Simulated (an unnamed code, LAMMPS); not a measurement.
# Molecular dynamics of glassy 64SiO2-28Al2O3-4SrO-4Li2O (mol %) (88 atoms), part 3 of 3

How do the atoms of glassy 64SiO2-28Al2O3-4SrO-4Li2O (mol %) (88 atoms) move, and what local order do they keep?

unnamed code; Kohn-Sham DFT, PBE, PAW (set soft_2), plane waves.

The cell: 16 Si, 14 Al, 1 Sr, 2 Li and 55 O. The quench rate of 200 K/ps is many orders above laboratory rates. The network of bonds at the start is that of the classical potential that made the cell. Only the Γ point is sampled, in a cell whose shortest periodic width is 10 Å.

So far, density (g/cm³): step 4 (local order late in the run) 2.77.

## 5. Single point at the last frame

The last frame is solved again with fuller output, to read the electronic structure of a thermally displaced geometry.

Input file input.yaml:

```yaml
crystal:
  lattice:
    - [10.27707, 0.0, 0.0]
    - [0.0, 10.27707, 0.0]
    - [0.0, 0.0, 10.27707]
  atoms:
    - { symbol: Si, position: [0.73736, 0.17935, 0.71743] }
    - { symbol: Si, position: [0.61432, 0.53687, 0.81531] }
    - { symbol: Si, position: [0.42289, 0.47032, 0.21827] }
    - { symbol: Si, position: [0.61302, 0.24689, 0.23548] }
    - { symbol: Si, position: [0.87703, 0.13584, 0.31614] }
    - { symbol: Si, position: [0.3497, 0.45413, 0.70454] }
    - { symbol: Si, position: [0.23788, 0.45503, 0.97421] }
    - { symbol: Si, position: [0.93461, 0.91588, 0.91132] }
    - { symbol: Si, position: [0.77765, 0.40876, 0.02386] }
    - { symbol: Si, position: [0.14597, 0.50963, 0.34036] }
    - { symbol: Si, position: [0.2451, 0.0055, 0.23018] }
    - { symbol: Si, position: [0.01135, 0.8262, 0.62935] }
    - { symbol: Si, position: [0.74945, 0.75468, 0.74608] }
    - { symbol: Si, position: [0.27911, 0.17843, 0.96934] }
    - { symbol: Si, position: [0.83188, 0.88813, 0.1889] }
    - { symbol: Si, position: [0.64845, 0.55147, 0.34972] }
    - { symbol: Al, position: [0.0686, 0.79582, 0.34327] }
    - { symbol: Al, position: [0.0364, 0.13942, 0.75798] }
    - { symbol: Al, position: [0.53304, 0.7703, 0.52] }
    - { symbol: Al, position: [0.17234, 0.7385, 0.8801] }
    - { symbol: Al, position: [0.12717, 0.20776, 0.43695] }
    - { symbol: Al, position: [0.98492, 0.20989, 0.03743] }
    - { symbol: Al, position: [0.57523, 0.05474, 0.51558] }
    - { symbol: Al, position: [0.53559, 0.30822, 0.53655] }
    - { symbol: Al, position: [0.54794, 0.911, 0.25016] }
    - { symbol: Al, position: [0.91504, 0.58075, 0.1825] }
    - { symbol: Al, position: [0.2238, 0.66741, 0.56948] }
    - { symbol: Al, position: [0.57099, 0.10825, 0.97913] }
    - { symbol: Al, position: [0.31243, 0.15017, 0.66153] }
    - { symbol: Al, position: [0.48026, 0.80718, 0.86641] }
    - { symbol: Sr, position: [0.84846, 0.38445, 0.51984] }
    - { symbol: Li, position: [0.66261, 0.69149, 0.07006] }
    - { symbol: Li, position: [0.32833, 0.90727, 0.03971] }
    - { symbol: O, position: [0.75156, 0.59349, 0.75902] }
    - { symbol: O, position: [0.64799, 0.43238, 0.92719] }
    - { symbol: O, position: [0.11697, 0.64287, 0.42685] }
    - { symbol: O, position: [0.38563, 0.91524, 0.22287] }
    - { symbol: O, position: [0.14491, 0.17139, 0.60718] }
    - { symbol: O, position: [0.68701, 0.8392, 0.16681] }
    - { symbol: O, position: [0.08053, 0.53478, 0.19398] }
    - { symbol: O, position: [0.6689, 0.15042, 0.84976] }
    - { symbol: O, position: [0.17705, 0.30141, 0.00685] }
    - { symbol: O, position: [0.89721, 0.23136, 0.72768] }
    - { symbol: O, position: [0.80398, 0.85448, 0.84612] }
    - { symbol: O, position: [0.15449, 0.88092, 0.22992] }
    - { symbol: O, position: [0.59082, 0.10412, 0.16248] }
    - { symbol: O, position: [0.44276, 0.04697, 0.62244] }
    - { symbol: O, position: [0.8652, 0.75405, 0.63366] }
    - { symbol: O, position: [0.84193, 0.99084, 0.31141] }
    - { symbol: O, position: [0.14799, 0.57964, 0.94037] }
    - { symbol: O, position: [0.22023, 0.13677, 0.82053] }
    - { symbol: O, position: [0.22804, 0.12297, 0.33212] }
    - { symbol: O, position: [0.81058, 0.55512, 0.04754] }
    - { symbol: O, position: [0.00555, 0.08222, 0.91382] }
    - { symbol: O, position: [0.22762, 0.05791, 0.06987] }
    - { symbol: O, position: [0.38626, 0.32307, 0.62687] }
    - { symbol: O, position: [0.51541, 0.18295, 0.41944] }
    - { symbol: O, position: [0.97676, 0.18697, 0.20531] }
    - { symbol: O, position: [0.86381, 0.97112, 0.05637] }
    - { symbol: O, position: [0.48188, 0.3252, 0.22299] }
    - { symbol: O, position: [0.59139, 0.78853, 0.68981] }
    - { symbol: O, position: [0.57785, 0.90928, 0.42299] }
    - { symbol: O, position: [0.66401, 0.31856, 0.65384] }
    - { symbol: O, position: [0.70279, 0.35239, 0.14915] }
    - { symbol: O, position: [0.96685, 0.14525, 0.43951] }
    - { symbol: O, position: [0.99059, 0.94856, 0.73054] }
    - { symbol: O, position: [0.89206, 0.33034, 0.97981] }
    - { symbol: O, position: [0.49679, 0.95513, 0.95989] }
    - { symbol: O, position: [0.7198, 0.05301, 0.62015] }
    - { symbol: O, position: [0.59979, 0.427, 0.43453] }
    - { symbol: O, position: [0.04778, 0.82524, 0.95158] }
    - { symbol: O, position: [0.31167, 0.40033, 0.84719] }
    - { symbol: O, position: [0.49191, 0.51471, 0.71514] }
    - { symbol: O, position: [0.36046, 0.75227, 0.53011] }
    - { symbol: O, position: [0.57491, 0.67, 0.91048] }
    - { symbol: O, position: [0.6328, 0.66716, 0.43879] }
    - { symbol: O, position: [0.32969, 0.77856, 0.87754] }
    - { symbol: O, position: [0.3378, 0.50087, 0.09165] }
    - { symbol: O, position: [0.80829, 0.54706, 0.31054] }
    - { symbol: O, position: [0.42454, 0.22987, 0.98144] }
    - { symbol: O, position: [0.08493, 0.38264, 0.41542] }
    - { symbol: O, position: [0.12411, 0.72765, 0.69843] }
    - { symbol: O, position: [0.75331, 0.236, 0.33151] }
    - { symbol: O, position: [0.23113, 0.51655, 0.63226] }
    - { symbol: O, position: [0.54789, 0.56534, 0.22237] }
    - { symbol: O, position: [0.30345, 0.48679, 0.33383] }
    - { symbol: O, position: [0.05764, 0.85884, 0.48932] }
    - { symbol: O, position: [0.94034, 0.76882, 0.21732] }
kpoints:
  mp_grid: { grid: [1, 1, 1] }
hamiltonian:
  xc: pbe
scf:
  occupations: { method: fixed }
output:
  forces: true
  stress: true
  populations: true
  dos:
    method: { smearing: { sigma: 0.15 } }
    de: 0.1
    projected: { site_lists: { Al: [Al], Li: [Li], O: [O], Si: [Si], Sr: [Sr] } }
  eigenvalues: true
  write_density: true
  write_potential: true
  volumetric_format: npy
```

Launch:

```
$ dft run input.yaml --threads 4 --pin off --max-ram 8192MiB --backend cpu --events-out ev --progress --plain --runs-dir out
```

Numbers of over 12 decimals in the logs are rounded to 6 here.

The log of the run:

```text
[...]
Crystal: 88 atoms, lattice volume = 1085.445 Å³
Basis set: ecut = 420 eV, 21247 PW (Γ), exchange–correlation on 144×144×144 points (8 copies of the dense FFT grid, shifted against one another)
Bands: 314, of which v1, the nominal top of the filled ones, is band 226 counted from 1 (225 counted from 0)
Symmetry: 1 space group operations
[...]
k-points: 1
[...]
SCF iter   1: F=—  HF=-52955.405163 eV  |F-HF|=—  |Δ(HF+E_count)|=         —  Δρ=2.47e-3  dr2=7.14e-2  ethr=1.77e-3  ⟨swp⟩=5.0  Hψ=1231  notcnv=0  defer=86
[...]
SCF iter   9: F=-52955.415179 eV  HF=-52955.415179 eV  |F-HF|=1.74e-8  |Δ(HF+E_count)|=   1.36e-9  Δρ=1.41e-6  dr2=2.39e-8  ethr=2.21e-11  ⟨swp⟩=20.0  Hψ=3357  notcnv=0
SCF 1 converged in 9 iterations: F = -52955.415179 eV  dr2 = 2.39e-8
[...]
SCF converged after 9 iterations
Free energy (F): -52955.415179 eV
[...]
Internal energy: -52955.415179 eV  (E = F + TS)
E sigma→0 (E₀):  -52955.415179 eV
Fermi energy:    3.965108 eV
[...]
--- Forces (eV/Å), atoms counted from 1 ---
  atom   1  Si     1.19241823     0.89963596    -1.39539231
  atom   2  Si    -0.38570222     1.05617716     2.53355933
  atom   3  Si    -2.05653095    -1.08638021     0.51304963
  atom   4  Si     2.32778629    -0.61074561     1.36930342
  atom   5  Si     1.33715951     3.77680924    -0.02953237
  atom   6  Si    -0.50674040    -1.09208888     1.18661795
  atom   7  Si    -0.35102780     0.93146038     0.99160410
  atom   8  Si     0.14880857     4.45400224    -0.03706704
  atom   9  Si    -6.51359140     1.02710769     0.01680950
  atom  10  Si     0.21946087    -1.96760963    -1.11609475
  atom  11  Si     1.34292980     0.55581453    -0.53894336
  atom  12  Si    -2.59991488     0.14548178     2.97714900
  atom  13  Si    -0.95376368    -1.35684770    -3.77656935
  atom  14  Si    -0.45836116    -0.69283701    -0.26969094
[...]
atom  87  O      0.07513504     1.99794601     0.68650504
  atom  88  O     -1.33693875    -1.06222915     0.63763459
  max |Σ_I F_I| component: 8.44e-5 eV/Å
--- Stress (GPa, compression-positive) ---
        1.605549       0.559733      -0.038739
        0.559732       5.347782       0.908775
       -0.038744       0.908767       3.554547
  P = ⅓ Tr σ = 3.5026 GPa (35.026 kbar)
--- Band table (eV) ---
[...]
--- Löwdin populations: 88 sites ---
  site symbol       q [e]
     0     Si      2.3489
     1     Si      2.2641
     2     Si      2.2244
[...]
87      O      6.7734
  spilling = 0.011528 (of n_electrons = 452.000000)
```

It took 6.7 s on 4 threads of Intel Xeon 6975P-C (Granite Rapids), shared host; peak memory 1.4 GiB.

Numbers from this run:

* free energy: -52955.4152 eV
* free energy per atom: -601.7661 eV/atom
* SCF cycles: 9
* pressure: 3.503 GPa
* r.m.s. force component: 1.382 eV/Å
* longest force: 6.594 eV/Å
* Fermi energy: 3.965 eV
* gap (highest filled to lowest empty level): 3.744 eV
* spilling of the projection: 0.01153

Neighbours are counted within 2.16 Å (O-Si), 2.38 Å (O-Al), 2.58 Å (O-Li), 3.23 Å (O-Sr), the cutoffs taken from the dynamics.

Length of the force by element and coordination:

```csv
element,coordination,atoms,mean length of the force (eV/Å),spread,least,most
Al,all,14,2.24,1.15,0.591,5.48
Al,4,13,2.15,1.14,0.591,5.48
Al,5,1,3.40,0,3.40,3.40
Li,all,2,1.01,0.0503,0.957,1.06
O,all,55,1.87,0.991,0.261,5.20
O,2,28,1.95,1.03,0.531,5.20
O,3,27,1.79,0.936,0.261,4.48
Si,all,16,2.90,1.41,0.873,6.59
Si,4,15,2.80,1.39,0.873,6.59
Si,5,1,4.46,0,4.46,4.46
Sr,all,1,0.768,0,0.768,0.768
```

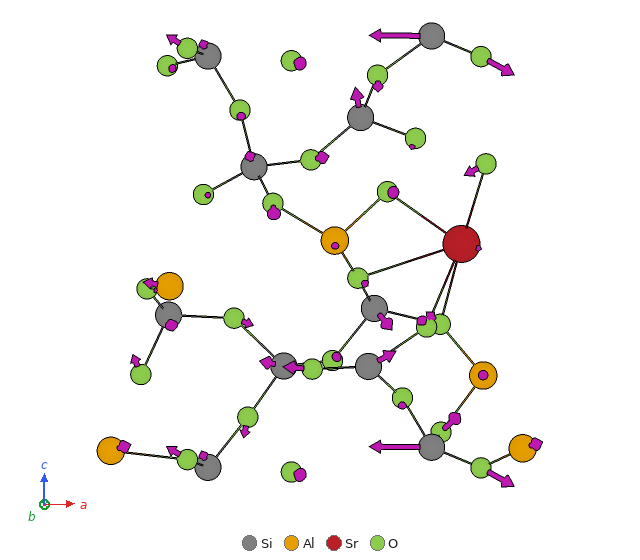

Forces as arrows; the longest in the cell is 6.59 eV/Å. Drawn is a slice 4 Å thick, seen along the normal of the ac plane. Bonds to atoms that aren't drawn are left out.

Löwdin charges by element and coordination (they lack the spilled electrons, 0.059 e an atom on average):

```csv
element,coordination,atoms,mean charge (e),spread,least,most
Al,all,14,1.36,0.0325,1.30,1.44
Al,4,13,1.36,0.0337,1.30,1.44
Al,5,1,1.36,0,1.36,1.36
Li,all,2,0.837,0.0267,0.810,0.864
O,all,55,-0.816,0.043,-0.941,-0.751
O,2,28,-0.801,0.0303,-0.877,-0.762
O,3,27,-0.832,0.048,-0.941,-0.751
Si,all,16,1.72,0.033,1.65,1.78
Si,4,15,1.72,0.0341,1.65,1.78
Si,5,1,1.72,0,1.72,1.72
Sr,all,1,1.86,0,1.86,1.86
```

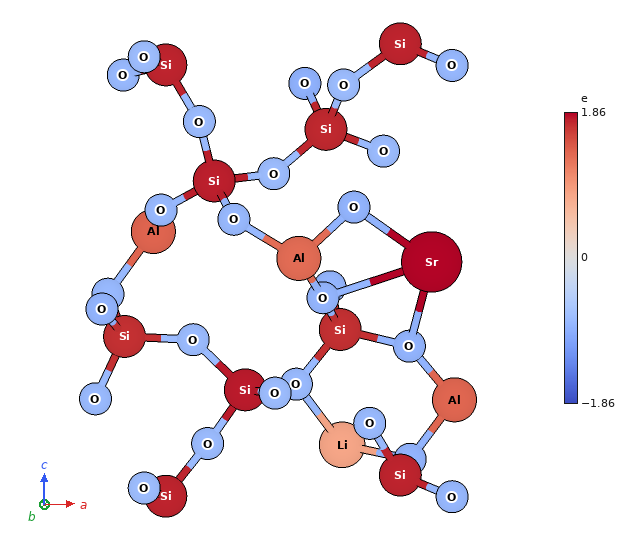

Atoms coloured by Löwdin charge. Drawn is a stretch of 9 Å of the 10 Å that the cell measures along a and a slice 4 Å thick, seen along the normal of the ac plane.

States in the cell by windows of 1 eV, zero at the Fermi level; the larger projections on atomic orbitals stand beside the total:

| from (eV) | to (eV) | total | O p | Si p | O s |
| --- | --- | --- | --- | --- | --- |
| -18 | -17 | 41.6 | 0.4 | 4.5 | 32.7 |
| -17 | -16 | 13.7 | 0.2 | 1.0 | 11.0 |
| -16 | -15 | 6.5 | 0.0 | 0.0 | 3.3 |
| -15 | -14 | 3.5 | 0.1 | 0.0 | 0.2 |
| -14 | -10 | 0.0 | 0.0 | 0.0 | 0.0 |
| -10 | -9 | 2.0 | 1.3 | 0.1 | 0.1 |
| -9 | -8 | 10.2 | 6.9 | 0.5 | 0.5 |
| -8 | -7 | 11.8 | 8.2 | 0.7 | 0.6 |
| -7 | -6 | 22.7 | 16.8 | 2.3 | 0.6 |
| -6 | -5 | 35.1 | 26.9 | 3.9 | 0.8 |
| -5 | -4 | 37.2 | 29.9 | 2.9 | 1.1 |
| -4 | -3 | 51.1 | 43.7 | 2.1 | 1.3 |
| -3 | -2 | 56.6 | 51.6 | 1.1 | 0.8 |
| -2 | -1 | 62.6 | 59.2 | 0.7 | 0.6 |
| -1 | 0 | 38.5 | 36.7 | 0.3 | 0.3 |
| 0 | 1 | 2.4 | 2.3 | 0.0 | 0.0 |
| 1 | 3 | 0.0 | 0.0 | 0.0 | 0.0 |
| 3 | 4 | 1.9 | 0.1 | 0.0 | 0.5 |
| 4 | 5 | 0.1 | 0.0 | 0.0 | 0.0 |

With fixed occupations the program's Fermi level is the highest filled level; weight inside the gap is the broadening of levels at its edges.

Between -26 and -18 eV lie 51 more states.

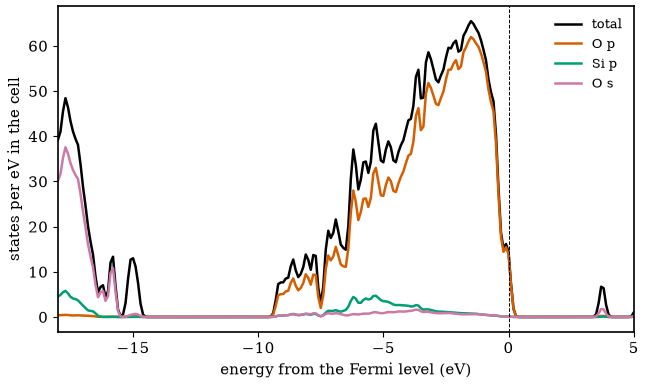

Total and projected density of states, with the broadening of the input.

The levels nearest the highest filled one (over half full), pooled over k-points and spins:

```
level less the highest filled one (eV)  occupation
                                -0.516           2
                                -0.420           2
                                -0.374           2
                                -0.218           2
                               -0.0616           2
                                     0           2
                                  3.74           0
                                  5.22           0
                                  5.44           0
                                  5.62           0
                                  5.70           0
                                  5.85           0
```

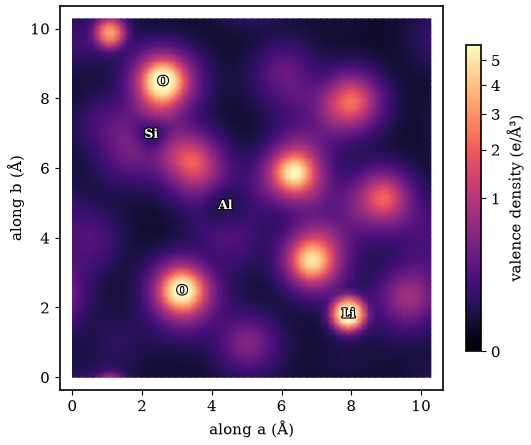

Valence density in the ab plane at fractional z = 0.037, with atoms of Si and Al and Li and O within 0.2 Å of it. It is the smooth field of the valence electrons, not physical close to the nuclei. The map starts off the cell's origin, so that atoms lie inside it. The colour scale is stretched toward low values.

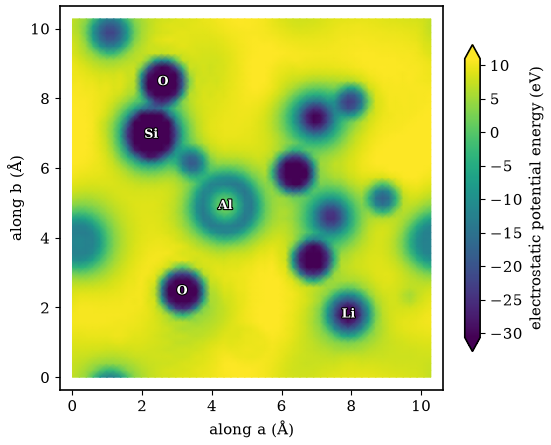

Electrostatic potential energy in the ab plane at fractional z = 0.037, with atoms of Si and Al and Li and O within 0.2 Å of it. With pseudopotentials it is smooth inside the atoms' cores, unlike the true potential. The map starts off the cell's origin, so that atoms lie inside it.

Mean Löwdin charges: Al +1.36, Li +0.84, O -0.82, Si +1.72, Sr +1.86 e (they miss 1.2 % of the electrons, so they add up to more than the cell's charge).

A closer look about Si8, which has 5 bonded neighbours where the commonest count for Si is 4: 11 atoms, nearest first, numbered in the order of the input, with positions taken from that point.

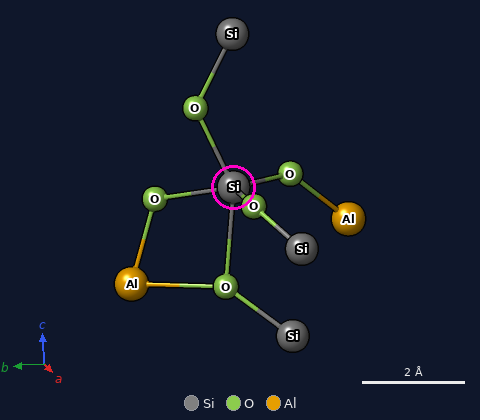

The atoms of the table, within 3.1 Å (arrows a, b, c point along x, y, z); some may hide others; the central atom is ringed.

```
atom      x      y      z  distance (Å)  bonds  Löwdin charge (e)     Fx     Fy  Fz (eV/Å)
 Si8   0.00   0.00   0.00          0.00      5               1.72   0.15   4.45      -0.04
 O71   1.16  -0.93   0.41          1.55      2              -0.82   1.61  -1.56       0.42
 O44  -1.34  -0.63  -0.67          1.63      2              -0.76  -1.01   0.44       2.33
 O59  -0.73   0.57   1.49          1.75      2              -0.77   0.27  -1.23      -0.15
 O54   0.73   1.71   0.03          1.86      3              -0.81  -1.38   0.49       1.97
 O66   0.58   0.34  -1.86          1.97      3              -0.77   0.90   1.00       0.06
Al18   1.05   2.30  -1.58          2.98      5               1.36   1.46  -1.75      -2.52
Si13  -1.90  -1.66  -1.70          3.04      4               1.74  -0.95  -1.36      -3.78
Si15  -1.06  -0.29   2.85          3.06      4               1.73   1.72   1.16      -0.52
Al20   2.44  -1.82  -0.32          3.07      4               1.38  -1.87  -1.81      -0.94
Si12   0.79  -0.92  -2.90          3.14      4               1.74  -2.60   0.15       2.98
```

The column of bonds counts only the pairs O-Si within 2.16 Å, O-Al within 2.38 Å, O-Li within 2.58 Å, O-Sr within 3.23 Å; other neighbours, such as metal atoms beside each other in a compound, aren't counted, and periodic images can show an atom twice.

## 6. Summary of results

| Quantity | Value |
| --- | --- |
| mean temperature, second half | 897.9 K |
| temperature swing, second half | 66.83 K |
| slope of the conserved energy against time, by least squares | 0.209 meV/atom/ps |
| free energy per atom | -601.7661 eV/atom |
| pressure | 3.503 GPa |
| r.m.s. force component | 1.382 eV/Å |
| gap (highest filled to lowest empty level) | 3.744 eV |
| wall time of the 2 DFT runs | 11 min |

In words: Over the second half of 291 fs the temperature averages 898 K with swings of 67 K r.m.s. The conserved energy stays within 0.17 meV/atom, peak to peak. The count of bonds goes from 134 in the first frame to 137 in the last, by one set of cutoffs: 2 pairs passed out of them and 5 came within. The run spans 0.29 ps, too short for its means to be equilibrium values. Counting bonds as in the table, 93 % of Al atoms have 4, all Li atoms have 4, 51 % of O atoms have 2 and 94 % of Si atoms have 4 bonded neighbours. 78 % of the oxygens bridge two formers (Si and Al) and 0 % are non-bridging; 22 % join three. Between filled and empty levels lie 3.74 eV (at Γ alone); a semilocal functional tends to put such gaps too low. In a disordered cell it changes from sample to sample, and tail or defect levels can set it.

**Limits.** The starting topology of bonds comes from the classical model; in DFT 2 of its 134 bonded pairs passed out of the cutoffs and 5 came within them. The stress is far from hydrostatic: its diagonal is 1.6, 5.3, 3.6 GPa, compression counted positive. The pressure of 3.5 GPa is that of one thermal frame at a volume set beforehand, without the kinetic term.

[Logs are printed without paths, hosts, clocks, repeated set-up lines and the standing remarks that a program may print on its own settings, such as how far it seeks lower states.]

[Hosts, paths, dates, database ids (printed as entryN), source tags and the programs' standing remarks are cut or masked in the printed files.]
